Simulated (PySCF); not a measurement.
## Electronic structure of C₄H₉F₂NSi in real space

```yaml
atoms:
  - { symbol: F, position_ang: [3.0262, -0.7844, 0.6102] }
  - { symbol: Si, position_ang: [2.3030, 0.5507, 0.0770] }
  - { symbol: N, position_ang: [0.6378, 0.1810, 0.1184] }
  - { symbol: C, position_ang: [-0.4377, 1.1431, 0.1485] }
  - { symbol: C, position_ang: [-1.5856, 0.3529, 0.7777] }
  - { symbol: C, position_ang: [-1.3926, -1.0503, 0.1986] }
  - { symbol: F, position_ang: [-2.2360, -1.2376, -0.8805] }
  - { symbol: C, position_ang: [0.0694, -1.0909, -0.2755] }
  - { symbol: H, position_ang: [2.5439, 1.6108, 1.0408] }
  - { symbol: H, position_ang: [2.9109, 0.7584, -1.2353] }
  - { symbol: H, position_ang: [-0.7156, 1.4647, -0.8653] }
  - { symbol: H, position_ang: [-0.1501, 2.0195, 0.7269] }
  - { symbol: H, position_ang: [-1.4755, 0.3219, 1.8606] }
  - { symbol: H, position_ang: [-2.5667, 0.7481, 0.5234] }
  - { symbol: H, position_ang: [-1.6437, -1.8473, 0.9040] }
  - { symbol: H, position_ang: [0.6372, -1.9060, 0.1725] }
  - { symbol: H, position_ang: [0.0683, -1.2227, -1.3657] }
```

Geometry: GFN2-xTB.

These are results of wB97X-D/def2-SVPD, SCF density, gas phase (PySCF 2.14.0), not measurements.

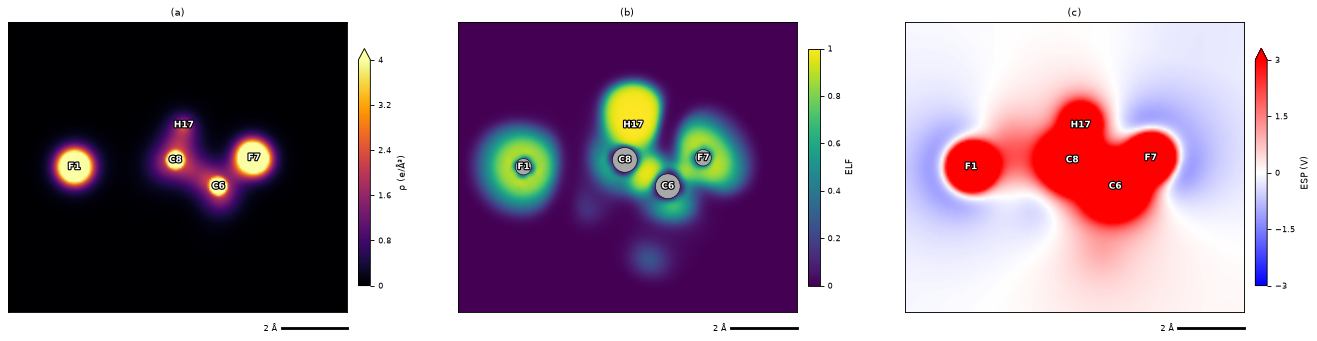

Figure 1. (a) electron density; (b) electron localisation function; (c) molecular electrostatic potential on the plane of atoms F7, C6 and C8. Grey discs cover the atomic cores in the ELF map.

Read the bonding off the picture.

- The section cuts through F, C and H sites.
- C–F (1.38 Å): the density is about 2.1 e/Å³ at the midpoint, with its minimum of 1.6 e/Å³ about 0.5 Å from C; the ELF peaks at about 0.85 between the atoms, as expected for a polar covalent bond.
- C–C (1.54 Å): ρ is about 1.7 e/Å³ halfway; the ELF peaks at about 0.95 between the atoms: a shared electron pair.
- C–H (1.10 Å): ρ is about 2 e/Å³ halfway; the ELF climbs to about 1 towards the hydrogen, as it does in any bond to H; an ordinary covalent bond to hydrogen.
- The ELF also peaks beside F1 and F7, away from the bonds: lone-pair regions.
- In this plane, outside the dense part of the molecule, the potential is most negative (−1.1 V) near F7.

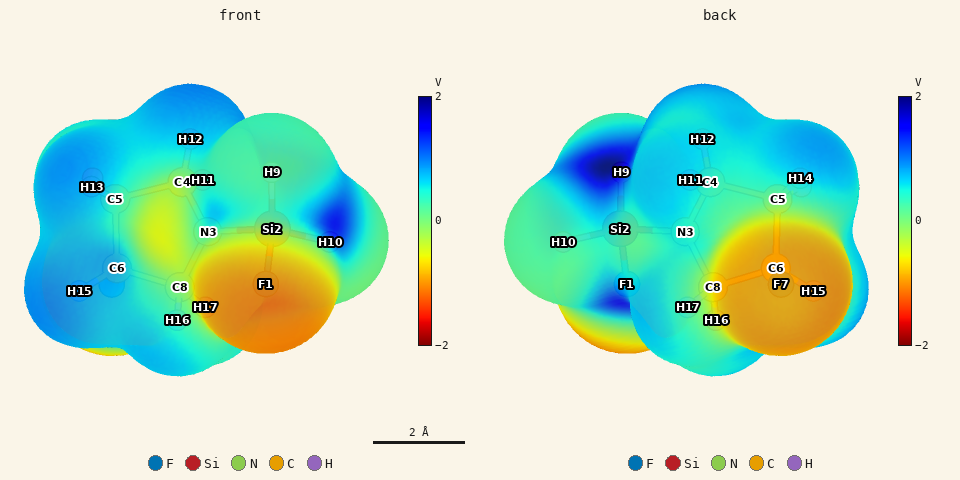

Figure 2. The molecular electrostatic potential painted on the density surface at 0.002 e/bohr³, seen from the front and from behind; the colour scale runs from red (negative) to blue (positive).

Describe the electrostatic potential map.

The most negative region (about −1.1 V) lies over F1, the most positive (about +1.7 V) over Si2.

How polar is the molecule by this calculation?

Its dipole moment is 1.81 D.

Run time: the TDDFT wB97X-D/def2-SVPD run behind this (17 atoms in its input) needed 66 s of wall time on one thread of Arm Neoverse V1, with a peak memory of 1 GiB. The host was shared with other jobs, which can slow a run.
